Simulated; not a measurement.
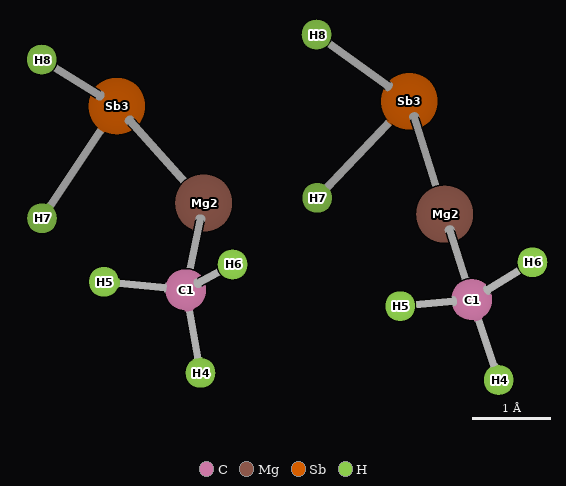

Two geometries of CH5MgSb, drawn at one scale. One is the start of a relaxation, the other its converged end. Style: ball-and-stick. Shown from a free direction.

These are results of an electronic-structure code, RKS BLYP-D4/def2-SVP, not measurements. Settings: no spin polarisation; force threshold 0.015 eV/Å; at most 40 steps.

### Which geometry has the lower energy?

The right one is the relaxed one. The run was meant to prepare an end point of a later path (torsion) calculation, from a guessed geometry; whether the relaxed structure still is that end point isn't judged here. The largest move after the best rigid fit is that of H5, 0.63 Å. Largest moves by element: H 0.63 Å, Mg 0.60 Å, C 0.24 Å, Sb 0.16 Å. Some distances before and after: Mg2–Sb3 2.638 → 2.797 Å, C1–H4 1.094 → 1.112 Å, Sb3–H7 1.735 → 1.749 Å, C1–H5 1.098 → 1.112 Å. Among the angles between lasting bonds that change: C1–Mg2–Sb3 148.7° → 179.9°, Mg2–Sb3–H7 79.1° → 84.7°, Mg2–C1–H5 106.5° → 111.7°. The energy falls by 0.209 eV in 6 accepted moves (8 points after the start). The largest force component goes from 0.93 to 0.0079 eV/Å. The line search rejected the trial steps at points 4, 7 of the run, counted from 0. Cost: 28 s on 1 thread of Arm Neoverse V1, with other jobs on the host, peak memory 0.12 GiB.
